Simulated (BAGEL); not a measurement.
# A workflow on triplet C2H4Ge

We compute a series of 9 runs (UHF/ANO-RCC-MB, HF/ANO-RCC-VDZ, UHF/ANO-RCC-VDZ, HF/ANO-RCC-VDZP, UHF/ANO-RCC-VDZP, HF/ANO-RCC-VTZP, UHF/ANO-RCC-VTZP, HF/ANO-RCC-VQZP, and more) of C2H4Ge. 

The results are computed with BAGEL 1.2.2.

## (1) The system as given

The species is C2H4Ge (7 atoms), meant as a triplet with charge 0. SMILES of the parent species: `[H][Ge]([H])([H])[C]#C`. The shape comes from GFN2-xTB, which is rough for such elements, and wasn't checked as a minimum. That shape belongs to the parent species and isn't relaxed for this state.

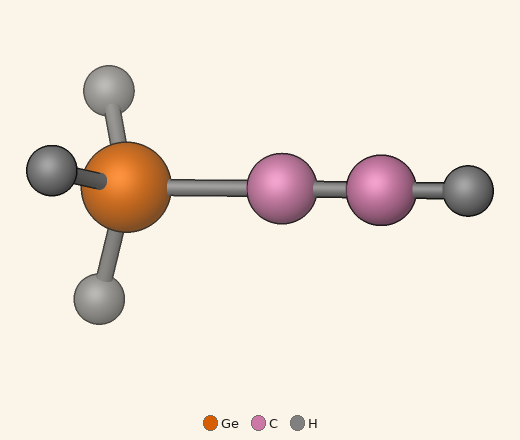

The structure, seen from a chosen angle (germanium orange, carbon pink, hydrogen grey).

## (2) A single-point energy at UHF/ANO-RCC-MB (DKH2, density fitting with tzvpp-jkfit, property spin gap) (run 1)

Contents of input.json:

```json
{ "bagel": [

{
  "title": "molecule",
  "basis": "ano-rcc-mb.json",
  "df_basis": "tzvpp-jkfit",
  "angstrom": true,
  "dkh": true,
  "geometry": [
    { "atom": "Ge", "xyz": [    0.003400,    0.010060,   -1.097620 ] },
    { "atom": "C", "xyz": [   -0.003950,    0.001180,    0.792420 ] },
    { "atom": "C", "xyz": [   -0.008540,   -0.017800,    1.995170 ] },
    { "atom": "H", "xyz": [   -0.007790,   -0.026800,    3.048120 ] },
    { "atom": "H", "xyz": [    1.415910,    0.016470,   -1.573760 ] },
    { "atom": "H", "xyz": [   -0.703620,    1.229710,   -1.579890 ] },
    { "atom": "H", "xyz": [   -0.695410,   -1.212820,   -1.584440 ] }
  ]
},
{ "title": "uhf", "nopen": 2 },
{ "title": "print", "file": "orbitals.molden", "orbitals": true }

]}
```

The basis set ANO-RCC-MB is read from a file made from the Basis Set Exchange's data (not shown).

Run with:

```bash
$ BAGEL_NUM_THREADS=1 BAGEL input.json > input.out
```

Standard output:

```text
* using 1 threads per process

  ===============================================================
  ===============================================================

  *** Geometry ***

  { "atom" : "Ge", "xyz" : [      0.006425,      0.019011,     -2.074201 ] },
  { "atom" : "C", "xyz" : [     -0.007464,      0.002230,      1.497457 ] },
  { "atom" : "C", "xyz" : [     -0.016138,     -0.033637,      3.770325 ] },
  { "atom" : "H", "xyz" : [     -0.014721,     -0.050645,      5.760112 ] },
  { "atom" : "H", "xyz" : [      2.675682,      0.031124,     -2.973975 ] },
  { "atom" : "H", "xyz" : [     -1.329649,      2.323815,     -2.985559 ] },
  { "atom" : "H", "xyz" : [     -1.314134,     -2.291898,     -2.994158 ] },

  Number of auxiliary basis functions:      488

  Since a DF basis is specified, we compute 2- and 3-index integrals:
    o Being stored without compression. Storage requirement is 0.004 GB

  Number of basis functions:       32
  Number of electrons      :       48

    * METHOD: MOLECULE                             1.06

  *** Open-shell HF ***

  === Nuclear Repulsion ===
   151.9464911245

      * DIIS with orbital gradients will be used.

  === UHF iteration (ano-rcc-mb.json) ===
      0      -2174.60133644          0.01423566           0.18
      1      -2174.64640990          0.00503110           0.24
      2      -2174.65493200          0.00240751           0.20
      3      -2174.65815983          0.00153383           0.20
      4      -2174.65941847          0.00165001           0.16
      5      -2174.65678465          0.00126942           0.26
      6      -2174.65395531          0.00021974           0.28
      7      -2174.65415925          0.00009019           0.29
      8      -2174.65420373          0.00003275           0.19
      9      -2174.65422666          0.00001538           0.27
     10      -2174.65422859          0.00000910           0.30
     11      -2174.65422885          0.00000363           0.22
     12      -2174.65422886          0.00000172           0.19
     13      -2174.65422886          0.00000102           0.16
     14      -2174.65422887          0.00000075           0.20
     15      -2174.65422887          0.00000074           0.26
     16      -2174.65422887          0.00000077           0.15
     17      -2174.65422887          0.00000067           0.21
     18      -2174.65422887          0.00000056           0.20
     19      -2174.65422887          0.00000042           0.16
     20      -2174.65422887          0.00000040           0.16
     21      -2174.65422887          0.00000039           0.25
     22      -2174.65422887          0.00000041           0.22
     23      -2174.65422887          0.00000036           0.29
     24      -2174.65422887          0.00000029           0.33
     25      -2174.65422887          0.00000025           0.33
     26      -2174.65422887          0.00000024           0.30
     27      -2174.65422887          0.00000023           0.17
     28      -2174.65422887          0.00000022           0.23
     29      -2174.65422887          0.00000023           0.22
     30      -2174.65422887          0.00000023           0.21
     31      -2174.65422887          0.00000022           0.28
     32      -2174.65422888          0.00000022           0.21
     33      -2174.65422888          0.00000022           0.24
     34      -2174.65422887          0.00000022           0.14
     35      -2174.65422888          0.00000022           0.18
     36      -2174.65422888          0.00000022           0.28
     37      -2174.65422889          0.00000022           0.19
     38      -2174.65422892          0.00000023           0.16
     39      -2174.65422892          0.00000023           0.18
     40      -2174.65422894          0.00000023           0.26
     41      -2174.65422895          0.00000023           0.23
     42      -2174.65422895          0.00000020           0.16
     43      -2174.65422899          0.00000027           0.19
     44      -2174.65422903          0.00000026           0.21
     45      -2174.65422903          0.00000025           0.20
     46      -2174.65422902          0.00000021           0.19
     47      -2174.65422908          0.00000084           0.17
     48      -2174.65422907          0.00000030           0.18
     49      -2174.65422913          0.00000102           0.21
     50      -2174.65422913          0.00000178           0.16
     51      -2174.65422913          0.00000120           0.20
     52      -2174.65422914          0.00000023           0.17
     53      -2174.65422914          0.00000014           0.27
     54      -2174.65422914          0.00000008           0.22
     55      -2174.65422914          0.00000007           0.16
     56      -2174.65422914          0.00000006           0.24
     57      -2174.65422914          0.00000006           0.22
     58      -2174.65422914          0.00000006           0.15
     59      -2174.65422914          0.00000006           0.48
     60      -2174.65422914          0.00000006           0.22
     61      -2174.65422914          0.00000006           0.18
     62      -2174.65422914          0.00000006           0.15
     63      -2174.65422914          0.00000006           0.11
     64      -2174.65422914          0.00000006           0.13
     65      -2174.65422915          0.00000006           0.18
     66      -2174.65422915          0.00000007           0.21
     67      -2174.65422915          0.00000006           0.21
     68      -2174.65422915          0.00000006           0.16
     69      -2174.65422915          0.00000005           0.19
     70      -2174.65422914          0.00000005           0.19
     71      -2174.65422914          0.00000005           0.28
     72      -2174.65422914          0.00000005           0.24
     73      -2174.65422914          0.00000005           0.26
     74      -2174.65422915          0.00000005           0.21
     75      -2174.65422915          0.00000004           0.20
     76      -2174.65422915          0.00000004           0.17
     77      -2174.65422915          0.00000005           0.18
     78      -2174.65422915          0.00000004           0.16
     79      -2174.65422915          0.00000005           0.18
     80      -2174.65422915          0.00000006           0.21
     81      -2174.65422915          0.00000004           0.26
     82      -2174.65422915          0.00000003           0.20
     83      -2174.65422915          0.00000003           0.26
     84      -2174.65422915          0.00000003           0.14
     85      -2174.65422915          0.00000003           0.20
     86      -2174.65422915          0.00000003           0.22
     87      -2174.65422915          0.00000003           0.24
     88      -2174.65422915          0.00000002           0.24
     89      -2174.65422915          0.00000002           0.25
     90      -2174.65422915          0.00000002           0.21
     91      -2174.65422915          0.00000002           0.18
     92      -2174.65422915          0.00000002           0.20
     93      -2174.65422915          0.00000002           0.21
     94      -2174.65422916          0.00000002           0.19
     95      -2174.65422916          0.00000001           0.17
     96      -2174.65422916          0.00000001           0.16
     97      -2174.65422916          0.00000002           0.22
     98      -2174.65422916          0.00000001           0.20
     99      -2174.65422916          0.00000001           0.11
    * SCF iteration converged.

    * S^2 (UHF) is 2.0212

    * Permanent dipole moment:
           (   -0.012722,     0.052367,    -0.001917) a.u.

    * METHOD: UHF                                 23.31

    * METHOD: PRINT                                0.01

  ===============================================================
```

Run time: 26 s. Hardware: 1 thread of AMD EPYC (Zen 3), shared host; peak memory 0.08 GiB.

## (3) The singlet: a single-point energy at HF/ANO-RCC-VDZ (DKH2, density fitting with tzvpp-jkfit, property spin gap) (run 2)

Contents of calc.json:

```json
{ "bagel" : [

{
  "title" : "molecule",
  "basis" : "ano-rcc-vdz.json",
  "df_basis" : "tzvpp-jkfit",
  "angstrom" : true,
  "dkh" : true,
  "geometry" : [
    { "atom" : "Ge", "xyz" : [    0.003400,    0.010060,   -1.097620 ] },
    { "atom" : "C", "xyz" : [   -0.003950,    0.001180,    0.792420 ] },
    { "atom" : "C", "xyz" : [   -0.008540,   -0.017800,    1.995170 ] },
    { "atom" : "H", "xyz" : [   -0.007790,   -0.026800,    3.048120 ] },
    { "atom" : "H", "xyz" : [    1.415910,    0.016470,   -1.573760 ] },
    { "atom" : "H", "xyz" : [   -0.703620,    1.229710,   -1.579890 ] },
    { "atom" : "H", "xyz" : [   -0.695410,   -1.212820,   -1.584440 ] }
  ]
},
{
  "title" : "hf",
  "charge" : 0
},
{
  "title" : "print",
  "file" : "orbitals.molden",
  "orbitals" : true
}

]}
```

The basis set ANO-RCC-VDZ is read from a file made from the Basis Set Exchange's data (not shown).

Run with:

```bash
$ BAGEL_NUM_THREADS=1 BAGEL calc.json > calc.out
```

Standard output:

```text
* using 1 threads per process

  ===============================================================
  ===============================================================

  *** Geometry ***

  { "atom" : "Ge", "xyz" : [      0.006425,      0.019011,     -2.074201 ] },
  { "atom" : "C", "xyz" : [     -0.007464,      0.002230,      1.497457 ] },
  { "atom" : "C", "xyz" : [     -0.016138,     -0.033637,      3.770325 ] },
  { "atom" : "H", "xyz" : [     -0.014721,     -0.050645,      5.760112 ] },
  { "atom" : "H", "xyz" : [      2.675682,      0.031124,     -2.973975 ] },
  { "atom" : "H", "xyz" : [     -1.329649,      2.323815,     -2.985559 ] },
  { "atom" : "H", "xyz" : [     -1.314134,     -2.291898,     -2.994158 ] },

  Number of auxiliary basis functions:      488

  Since a DF basis is specified, we compute 2- and 3-index integrals:
    o Being stored without compression. Storage requirement is 0.009 GB

  Number of basis functions:       48
  Number of electrons      :       48

    * METHOD: MOLECULE                             2.00

  *** RHF ***

  === Nuclear Repulsion ===
   151.9464911245

      * DIIS with orbital gradients will be used.

  === RHF iteration (ano-rcc-vdz.json) ===
      0      -2174.92988841          0.01670506           0.18
      1      -2175.00073194          0.00652009           0.16
      2      -2175.00965497          0.00195842           0.23
      3      -2175.01060614          0.00102377           0.17
      4      -2175.01083262          0.00007434           0.22
      5      -2175.01083472          0.00000890           0.08
      6      -2175.01083475          0.00000225           0.17
      7      -2175.01083475          0.00000032           0.15
      8      -2175.01083475          0.00000007           0.09
      9      -2175.01083475          0.00000003           0.18
     10      -2175.01083475          0.00000002           0.16
     11      -2175.01083475          0.00000001           0.20
    * SCF iteration converged.

    * Permanent dipole moment:
           (   -0.002231,     0.002199,     0.092601) a.u.

    * METHOD: HF                                   3.89

    * METHOD: PRINT                                0.02

  ===============================================================
```

Run time: 7.2 s. Hardware: 1 thread of AMD EPYC (Zen 3), shared host; peak memory 0.082 GiB.

Runs 3 to 5 aren't shown in full; the table further down has their settings and results.

(Continued in part 2 of 2.)
